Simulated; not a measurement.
# How the atoms of TlAgI₂ vibrate

TlAgI₂ (space group R3̄m, No. 166), with a = 4.422 Å and c = 23.176 Å. Drawn are three of the zone-centre modes. The arrows give direction and relative size of each atom's displacement. Modes computed with PBEsol by linear response (a plane-wave cutoff of 420 eV and 9 × 9 × 9 k-points), at the computed lattice constants.

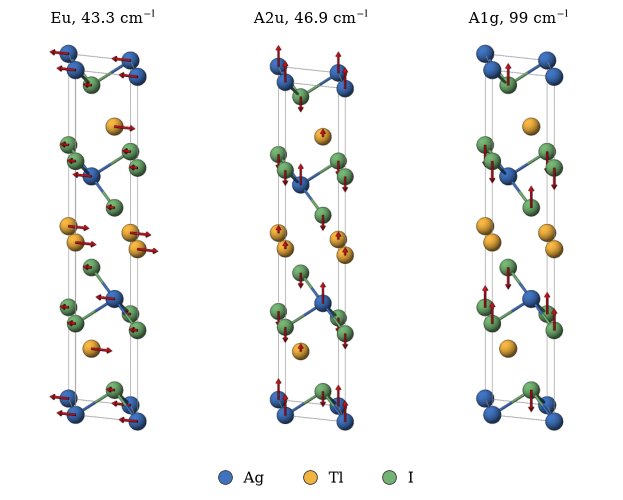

- The Eu mode at 43.3 cm⁻¹ is twofold, so the motion can also point elsewhere; in it Tl has 60 % of the kinetic energy.
- The A2u mode at 46.9 cm⁻¹: I has 50 % of the kinetic energy.
- The A1g mode at 99 cm⁻¹: only I atoms move. It absorbs no infrared light.
- The electric field that a polar vibration sets up near the zone centre splits off a longitudinal mode at a higher frequency, which isn't drawn here.

The structure was drawn up for calculations; no measured crystal of this kind stands behind it.

Cost of the run (DFPT phonons, PBEsol, TlAgI2, 4 atoms, k-mesh 9×9×9, cutoff 420 eV): 6.7 min of wall time on 2 threads of AMD EPYC 9R45 (Zen 5), shared host.
